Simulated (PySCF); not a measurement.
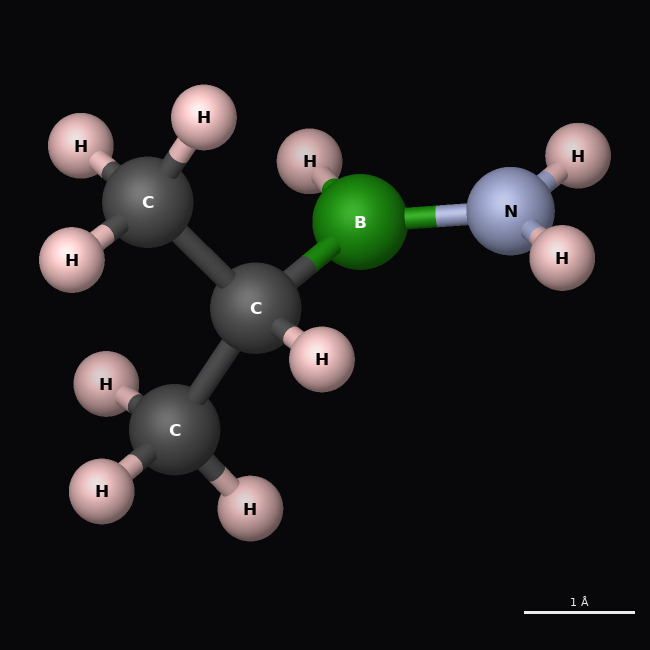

A ball-and-stick model of a molecule. Every bond is drawn as one stick, whatever its order.

Computed geometry: PBE0-D3(BJ)/def2-SVP optimisation. No frequency run is at hand to confirm it as a minimum.

Identify the structure.

It has 15 atoms: 3 carbon, 10 hydrogen, 1 boron and 1 nitrogen (C₃H₁₀BN). SMILES: `CC(C)BN`. It has no ring. Among its groups: B–H bond. Coordination: 3 C tetrahedral; 1 B trigonal planar; 1 N trigonal planar.

More results for the same structure follow; atom numbers are the same in all pictures, views and colours differ.

Electronic properties

No frequency run is at hand to confirm it as a minimum. Level of theory: PBE0/pcJ-1, gas phase (PySCF 2.14.0).

Computed properties:

- dipole moment: 1.88 D
- HOMO energy (Kohn–Sham orbital): −7.93 eV
- LUMO energy (Kohn–Sham orbital): 0.78 eV
- HOMO–LUMO gap: 8.71 eV

Spin–spin coupling

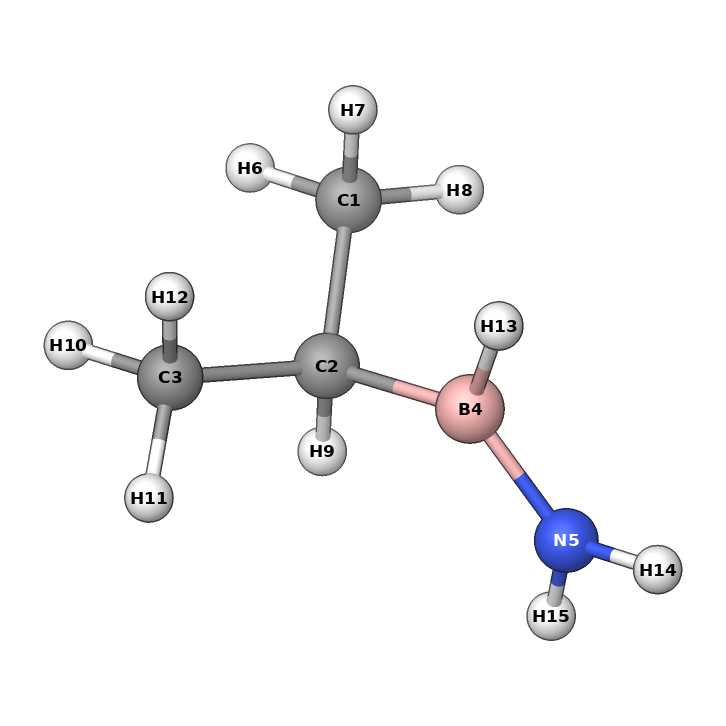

No frequency run is at hand to confirm it as a minimum. Level of theory: CAM-B3LYP/pcJ-1 indirect spin-spin coupling, non-relativistic, gas phase (PySCF 2.14.0). Isotopes: 11B, 13C, 1H, 15N.

Give the spin–spin coupling constants of these pairs, with the number of bonds between them: C2/B4, B4/N5, N5/H14, C1/B4, C2/N5, C3/B4, B4/H9, C1/N5, C3/N5, B4/H12, B4/H11, B4/H6, B4/H7, B4/H10.

```json
{"pair": "C2, B4", "bonds apart": "1", "J (Hz)": "57.2"}
{"pair": "B4, N5", "bonds apart": "1", "J (Hz)": "−28.3"}
{"pair": "N5, H14", "bonds apart": "1", "J (Hz)": "−85.6"}
{"pair": "C1, B4", "bonds apart": "2", "J (Hz)": "−0.6"}
{"pair": "C2, N5", "bonds apart": "2", "J (Hz)": "−1.7"}
{"pair": "C3, B4", "bonds apart": "2", "J (Hz)": "−0.7"}
{"pair": "B4, H9", "bonds apart": "2", "J (Hz)": "−5.8"}
{"pair": "C1, N5", "bonds apart": "3", "J (Hz)": "−1.3"}
{"pair": "C3, N5", "bonds apart": "3", "J (Hz)": "−1.1"}
{"pair": "B4, H12", "bonds apart": "3", "J (Hz)": "3.4"}
{"pair": "B4, H11", "bonds apart": "3", "J (Hz)": "1.6"}
{"pair": "B4, H6", "bonds apart": "3", "J (Hz)": "10.1"}
{"pair": "B4, H7", "bonds apart": "3", "J (Hz)": "3.2"}
{"pair": "B4, H10", "bonds apart": "3", "J (Hz)": "9.8"}
```

Core levels

No frequency run is at hand to confirm it as a minimum. Method: delta-SCF UKS PBE, pcX-2 on the ionised atom, pcseg-1 elsewhere, spin-free X2C (PySCF 2.14.0).

Give the core-electron binding energies (to vacuum) of C1 1s, C2 1s, B4 1s, N5 1s.

| atom | level | binding energy (eV) |
| --- | --- | --- |
| C1 | 1s | 289.4 |
| C2 | 1s | 289.0 |
| B4 | 1s | 194.4 |
| N5 | 1s | 404.3 |

Cost: 4 timed runs behind this (inputs of 15 atoms) took 15 to 50 s of wall time each, on one thread of Arm Neoverse V2. Of these: PBE0-D3(BJ)/def2-SVP geometry optimisation, 23 s; PBE0/pcJ-1 indirect spin-spin coupling, 33 s; CAM-B3LYP/pcJ-1 indirect spin-spin coupling, 50 s. Each time covers all that its run computed. The hosts were shared with other jobs, which can slow a run.
